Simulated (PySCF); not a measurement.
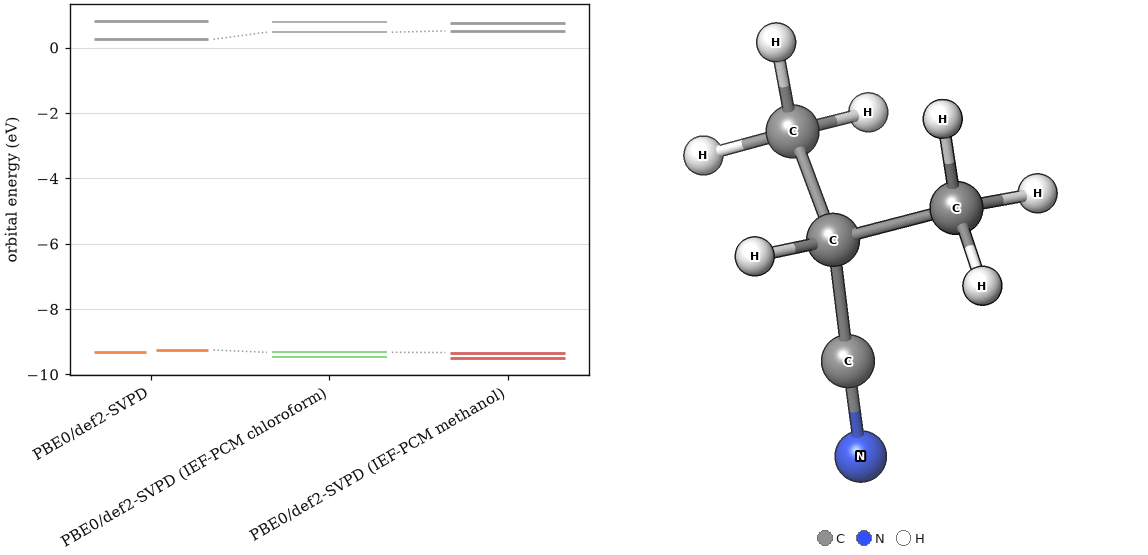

Frontier orbital energies of C₄H₇N (isobutyronitrile), SMILES CC(C)C#N at one geometry, PySCF 2.14.0, at a PBE0-D3(BJ)/def2-SVP geometry (no frequency check). Empty levels are grey, levels within 0.1 eV stand side by side; all columns show the same few orbitals around the gap. Dotted lines join the HOMOs and the LUMOs.

### Compare the HOMO-LUMO separations.

The separation grows from 9.51 eV (PBE0/def2-SVPD) to 9.84 eV (PBE0/def2-SVPD (IEF-PCM methanol)).

| level | HOMO (eV) | LUMO (eV) | separation (eV) |
| --- | --- | --- | --- |
| PBE0/def2-SVPD | −9.25 | 0.25 | 9.51 |
| PBE0/def2-SVPD (IEF-PCM chloroform) | −9.32 | 0.47 | 9.79 |
| PBE0/def2-SVPD (IEF-PCM methanol) | −9.33 | 0.51 | 9.84 |

Limits of at least one run: empty levels above zero depend strongly on the basis.

Run times: 3 timed runs behind this (TDDFT PBE0/def2-SVPD; inputs of 12 atoms) took 23 to 29 s of wall time each, on one thread of Arm Neoverse N1. The hosts were shared with other jobs.
